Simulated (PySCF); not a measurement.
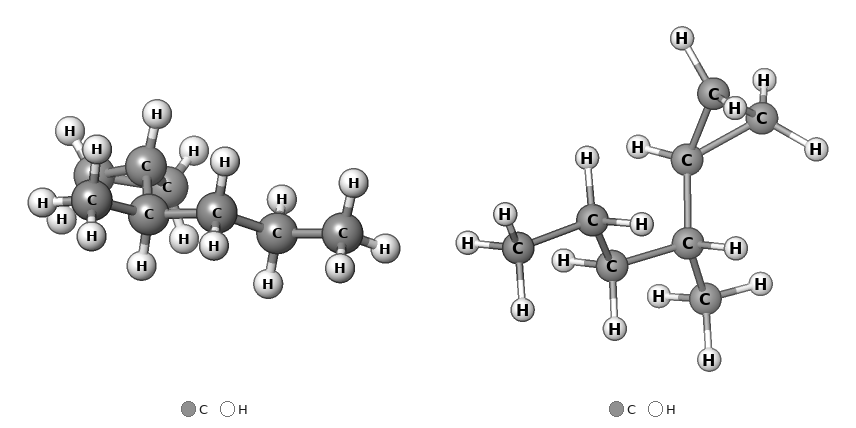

Two views of one molecule.

The geometry was computed by an optimisation with PBE0-D3(BJ)/def2-SVP. No frequency run is at hand to confirm it as a minimum.

Identify the structure.

Formula C₈H₁₆. Its SMILES string is `CCC[C@@H](C)C1CC1`. Independent rings (smallest set): 1 of 3 members. This geometry has C1 symmetry. Coordination, clear cases only: 5 C tetrahedral.

The parts below concern this one geometry. Atoms keep their numbers from picture to picture.

**Geometry**

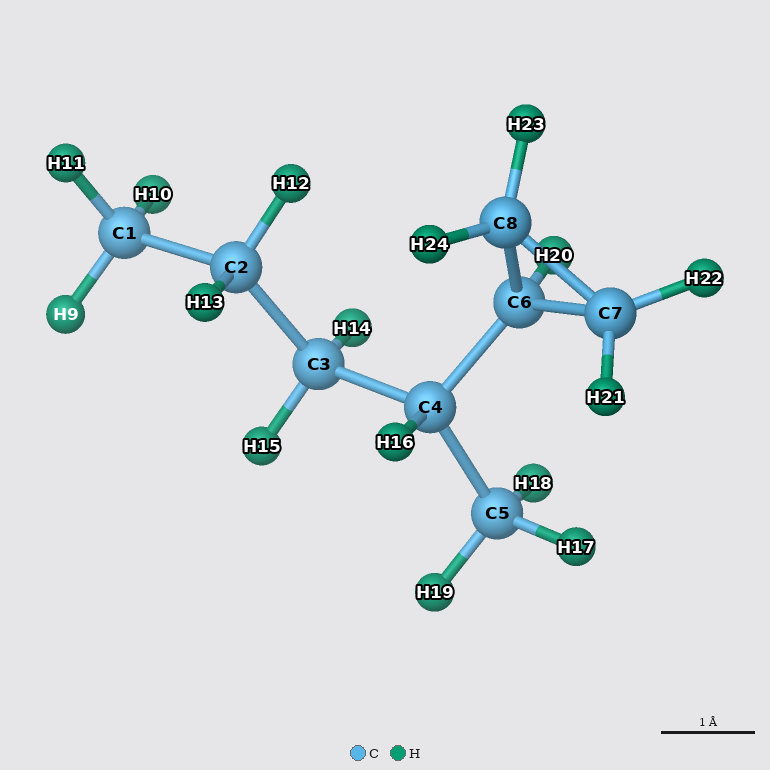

No frequency run is at hand to confirm it as a minimum.

Give the bond lengths. Leave out bonds to hydrogen.

```tsv
bond	length (Å)	order
C1–C2	1.521	single
C2–C3	1.523	single
C3–C4	1.530	single
C4–C5	1.525	single
C4–C6	1.514	single
C6–C7	1.500	single
C6–C8	1.500	single
C7–C8	1.500	single
```

**NMR shielding**

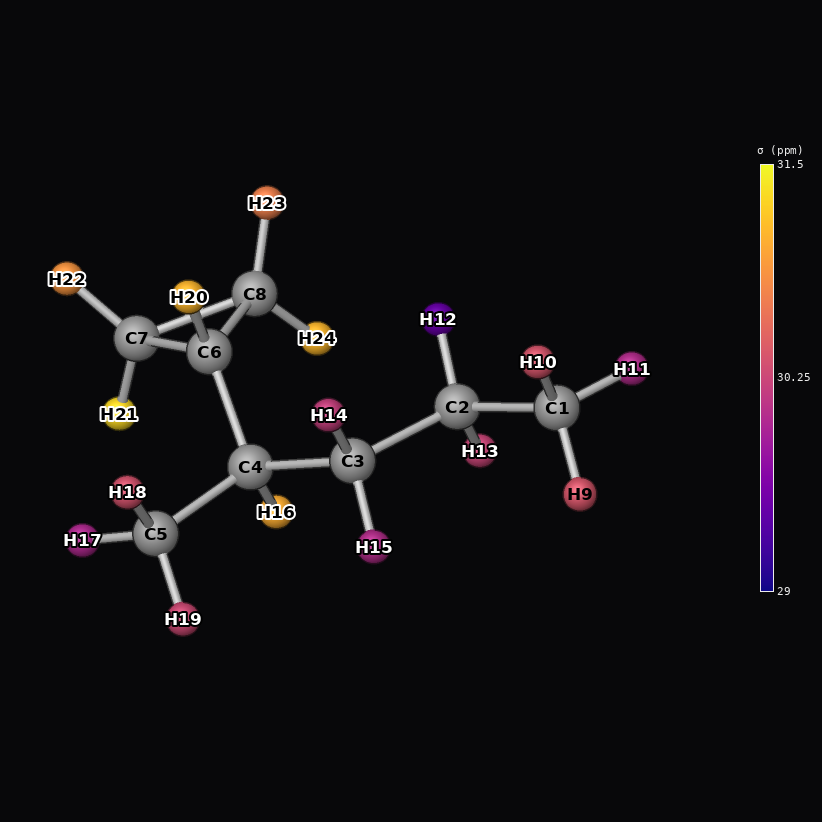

Atoms are coloured by their isotropic NMR shieldings (H only, the others grey). No frequency run is at hand to confirm it as a minimum. Properties computed with GIAO PBE0/pcSseg-1 NMR shielding, non-relativistic, IEF-PCM tetrahydrofuran (PySCF 2.14.0).

List the isotropic NMR shieldings of the H atoms.

```
atom  σ (ppm)
  H9    30.39
 H10    30.38
 H11    30.03
 H12    29.48
 H13    30.25
 H14    30.20
 H15    30.04
 H16    31.04
 H17    30.00
 H18    30.36
 H19    30.28
 H20    31.10
 H21    31.31
 H22    30.88
 H23    30.73
 H24    31.12
```

**Electronic properties**

No frequency run is at hand to confirm it as a minimum. Method: PBE0/pcSseg-1 in benzene (IEF-PCM) (PySCF 2.14.0).

What is the HOMO–LUMO gap?

9.49 eV.

What is the HOMO energy (Kohn–Sham orbital)?

−7.83 eV.

Give the dipole moment at this level.

0.03 D.

**Ring current**

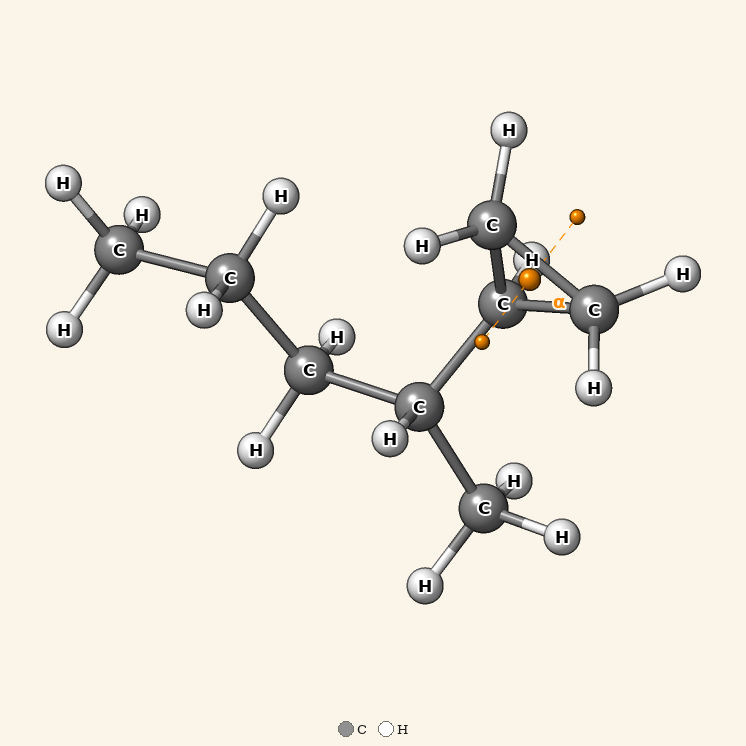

The small points mark where nucleus-independent chemical shifts (NICS) were computed: at the centre of each lettered ring and 1 Å above and below it. No frequency run is at hand to confirm it as a minimum. Properties computed with GIAO PBE0/pcSseg-1 NMR shielding, non-relativistic, IEF-PCM tetrahydrofuran (PySCF 2.14.0).

Give NICS(0), NICS(1) and the out-of-plane component NICS(1)zz for each ring (means of the two sides).

```json
{"ring": "α", "members": "C3", "NICS(0)": "−43.2", "NICS(1)": "−8.8", "NICS(1)zz": "−21.8"}
```

Values in ppm.

Wall times with 24 atoms in the input: PBE0/pcSseg-1 NMR shielding (2 runs), 58 to 60 s each; PBE0-D3(BJ)/def2-SVP geometry optimisation, 96 s. They ran on one thread (processor not recorded). This isn't a like-for-like benchmark.
